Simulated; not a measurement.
# Work function of Al(100) under N

PBE in the unnamed code; the work function is that of the covered face.

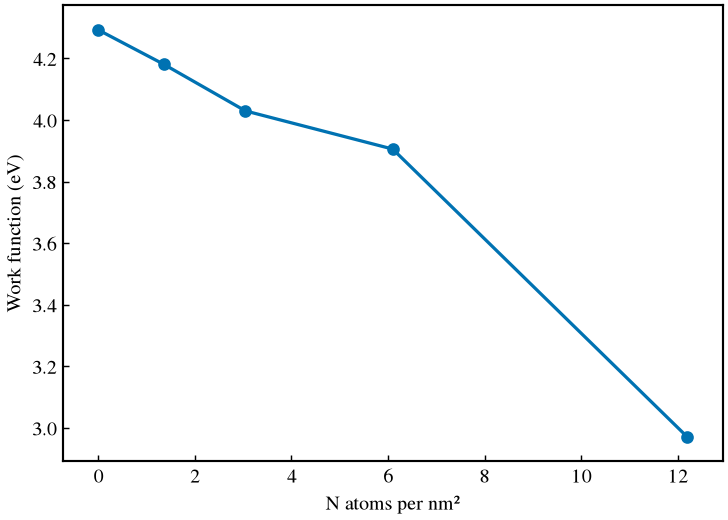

The clean face has 4.29 eV. With N the work function falls to 2.97 eV at 12.2 per nm², the densest layer that was run. N was placed in hollows in every run. Whether layers this dense form on the real surface, or with other sites, isn't tested.

Values given without a source come from calculations.

Measured cost of this study's runs, whether or not they are used above (unnamed code, PBE, cutoff 420 eV), all on 2 threads of Arm Neoverse V1, shared host:

| run | formula | atoms | k-mesh | wall time |
| --- | --- | --- | --- | --- |
| relaxation of atoms | Al | 4 | 12×12×1 | 6.6 s |
| relaxation of atoms | Al36N | 37 | 4×4×1 | 5.6 min |
| relaxation of atoms and DOS | Al16N | 17 | 6×6×1 | 2.1 min |
| relaxation of atoms and DOS | Al8N | 18 | 6×6×1 | 86 s |
| relaxation of atoms | Al4N | 5 | 12×12×1 | 19 s |
